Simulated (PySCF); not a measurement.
## Two runs on Si₂H₅Br

System: Si₂H₅Br, SMILES [SiH3][SiH2]Br.
Method of the first run: TDDFT PBE0/aug-cc-pVTZ, vertical, gas phase, core orbitals frozen in the response (PySCF 2.14.0).

The geometry comes from this level: PBE0-D3(BJ)/def2-SVP. Text and figures count atoms from 1; the logs count them from 0 in places.

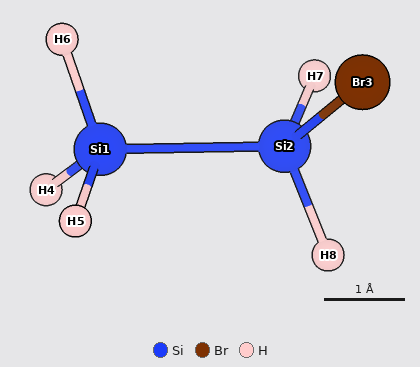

**Figure 1.** The structure (ball-and-stick view, seen at an oblique angle; atoms are numbered from 1 in the order of the input). Bond lengths as drawn: Br–Si 2.24 Å, H–Si 1.49 to 1.50 Å and Si–Si 2.34 Å.

### The input, the first run
```
{"job": {"kind": "uv", "xc": "PBE0", "basis": "aug-cc-pVTZ"}, "charge": 0, "multiplicity": 1}
Si     0.538586    -0.062135     0.178504
Si    -1.720913    -0.634271     0.405971
Br    -2.927448     0.709197    -0.914872
H      1.364889    -0.928896     1.074863
H      0.961814    -0.267883    -1.238674
H      0.728757     1.369493     0.558243
H     -2.203329    -0.453178     1.806484
H     -1.982042    -2.040441    -0.020343
```

The first line tells a small driver script what to run in PySCF; the rest is the geometry in Å.

Command:
```bash
OMP_NUM_THREADS=1 python <driver script> task.json out
```

Hardware: 1 CPU thread, shared host.

### Output (the first run)
```
coarse grid: 32520 points
cycle   1  E = -3155.6954897569  dE = -1.162e+00  |g| = 2.460e-01  |ddm| = 5.696e+00
cycle   2  E = -3155.6979847729  dE = -2.495e-03  |g| = 1.636e-01  |ddm| = 8.154e-01
cycle   3  E = -3155.7046794595  dE = -6.695e-03  |g| = 6.396e-02  |ddm| = 4.031e-01
cycle   4  E = -3155.7057810932  dE = -1.102e-03  |g| = 4.724e-03  |ddm| = 9.666e-02
cycle   5  E = -3155.7057843774  dE = -3.284e-06  |g| = 1.522e-03  |ddm| = 1.122e-02
final grid: 63792 points
cycle   6  E = -3155.7057331628  dE = -2.911e-07  |g| = 1.351e-03  |ddm| = 8.904e-03
cycle   7  E = -3155.7057332681  dE = -1.053e-07  |g| = 1.196e-03  |ddm| = 3.847e-03
cycle   8  E = -3155.7057335274  dE = -2.593e-07  |g| = 6.049e-05  |ddm| = 1.681e-03
cycle   9  E = -3155.7057335287  dE = -1.271e-09  |g| = 1.172e-05  |ddm| = 1.225e-04
cycle  10  E = -3155.7057335287  dE = -3.456e-11  |g| = 3.116e-06  |ddm| = 2.574e-05
converged SCF energy = -3155.7057335287

Static polarisability (au): isotropic 82.580, principal 69.142 78.829 99.768

Singlet excitations
state   eV       nm        f      main configurations
  1   5.7924    214.0   0.02726   H->L 0.98
  2   6.1667    201.1   0.00965   H-1->L 0.98
  3   6.7566    183.5   0.01182   H->L+1 0.97
  4   6.8206    181.8   0.01449   H->L+3 0.94
  5   7.0135    176.8   0.14503   H->L+2 0.90
  6   7.1848    172.6   0.00005   H-1->L+1 0.92
  7   7.2524    171.0   0.00412   H-2->L 0.71, H-1->L+3 0.21
  8   7.3485    168.7   0.02772   H-1->L+3 0.68, H-2->L 0.18
  9   7.4175    167.2   0.00120   H-1->L+2 0.82
 10   7.5044    165.2   0.02593   H->L+4 0.73, H->L+6 0.08

Triplet excitations (Tamm-Dancoff, eV): 5.2236 5.8001 6.0309 6.3012
```

For the second run the input was changed thus:
```diff
-"basis": "aug-cc-pVTZ"
+"basis": "def2-TZVPD"
```

Predict how the results change.

The total energy of the second run is 32.2 kcal/mol higher, which measures the change of settings and not a stability. The strongest computed line goes from 7.01 to 7.13 eV (the strongest in each run, whichever transition that is). The number of SCF iterations is the same. The basis functions go from 274 to 188.

### Output (the second run)
```
coarse grid: 32520 points
cycle   1  E = -3155.6434059838  dE = -1.182e+00  |g| = 3.005e-01  |ddm| = 2.093e+00
cycle   2  E = -3155.6467174196  dE = -3.311e-03  |g| = 1.954e-01  |ddm| = 3.756e-01
cycle   3  E = -3155.6535557544  dE = -6.838e-03  |g| = 5.795e-02  |ddm| = 2.088e-01
cycle   4  E = -3155.6545008282  dE = -9.451e-04  |g| = 7.018e-03  |ddm| = 5.196e-02
cycle   5  E = -3155.6545080093  dE = -7.181e-06  |g| = 2.044e-03  |ddm| = 7.607e-03
final grid: 63792 points
cycle   6  E = -3155.6544914692  dE = -2.806e-07  |g| = 2.020e-03  |ddm| = 4.330e-03
cycle   7  E = -3155.6544915526  dE = -8.335e-08  |g| = 1.997e-03  |ddm| = 2.913e-03
cycle   8  E = -3155.6544920614  dE = -5.088e-07  |g| = 6.345e-05  |ddm| = 1.346e-03
cycle   9  E = -3155.6544920628  dE = -1.429e-09  |g| = 1.371e-05  |ddm| = 7.865e-05
cycle  10  E = -3155.6544920629  dE = -7.685e-11  |g| = 2.933e-06  |ddm| = 1.621e-05
converged SCF energy = -3155.6544920629

Static polarisability (au): isotropic 82.284, principal 68.902 78.513 99.436

Singlet excitations
state   eV       nm        f      main configurations
  1   5.7905    214.1   0.02719   H->L 0.98
  2   6.1698    201.0   0.00869   H-1->L 0.98
  3   6.7815    182.8   0.01432   H->L+2 0.52, H->L+1 0.44
  4   6.8660    180.6   0.03370   H->L+1 0.49, H->L+2 0.42
  5   7.1322    173.8   0.11635   H->L+3 0.84
  6   7.2373    171.3   0.00542   H-2->L 0.62, H-1->L+1 0.16, H-1->L+2 0.15
  7   7.2848    170.2   0.00008   H-1->L+1 0.54, H-1->L+2 0.43
  8   7.3280    169.2   0.03461   H-1->L+2 0.36, H-2->L 0.31, H-1->L+1 0.25
  9   7.5458    164.3   0.00082   H-1->L+3 0.93
 10   7.6209    162.7   0.03375   H->L+4 0.81

Triplet excitations (Tamm-Dancoff, eV): 5.2034 5.8084 5.9658 6.3208
```

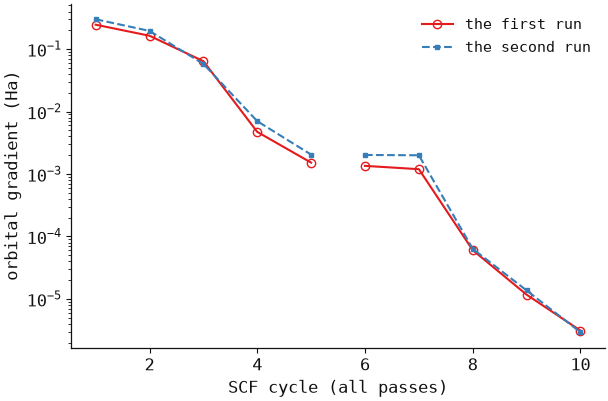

**Figure 2.** Convergence of the two runs: orbital gradient against the SCF cycle. A break in a curve parts two SCF passes (coarse and final grid). The first run takes 10 cycles in all, and the second run takes 10.

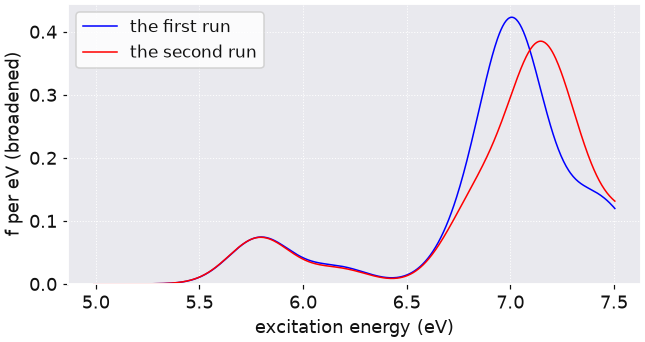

**Figure 3.** Absorption of the two runs from their computed states, each broadened by a Gaussian of 0.35 eV full width; the range ends where the shorter list of states ends.

### The two runs side by side

```csv
quantity,the first run,the second run
outcome,converged,converged
total energy (hartree),−3155.705734,−3155.654492
HOMO (eV),−8.00,−8.01
LUMO (eV),−0.90,−0.90
dipole moment (D),1.45,1.43
lowest excitation (eV),5.79,5.79
SCF iterations,10,10
strongest computed line (eV),7.01,7.13
basis functions,274,188
wall time (shared host),62 s,33 s
```

For both runs: Spin–orbit coupling is left out, which matters for the heavy atoms.

Hardware used for the timed runs behind this: one thread of Arm Neoverse N1. The machines were shared with other jobs.
